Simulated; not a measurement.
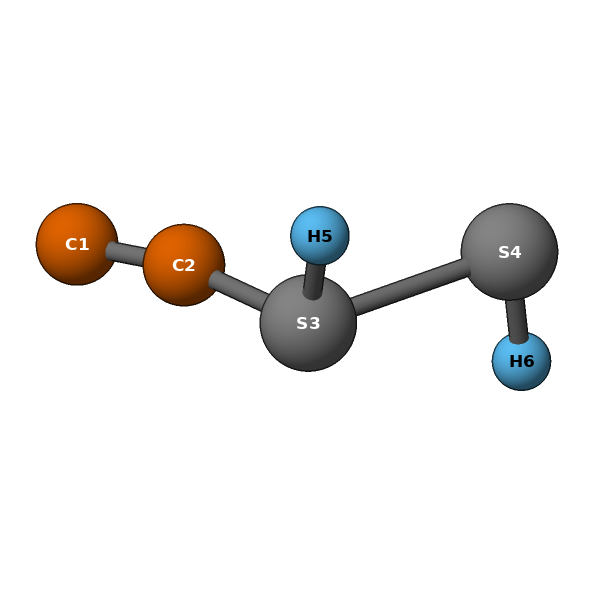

The questions are on Mulliken charges. The computed structure is the end point of a PBE-D4/def2-SVP optimisation. No frequency run is at hand to confirm it as a minimum. Method: RKS PBE-D4/def2-SVP.

List the Mulliken charges.

```
atom  value (e)
  C1      −0.34
  C2      −0.03
  S3       0.22
  S4      −0.09
  H5       0.14
  H6       0.11
```

Mulliken values depend strongly on the basis set and can even reverse the polarity of a bond.

Run time: the run behind this (6 atoms in its input) took 13 s of wall time on 2 threads of Arm Neoverse V1. The host was shared with other jobs. The program was a development build.
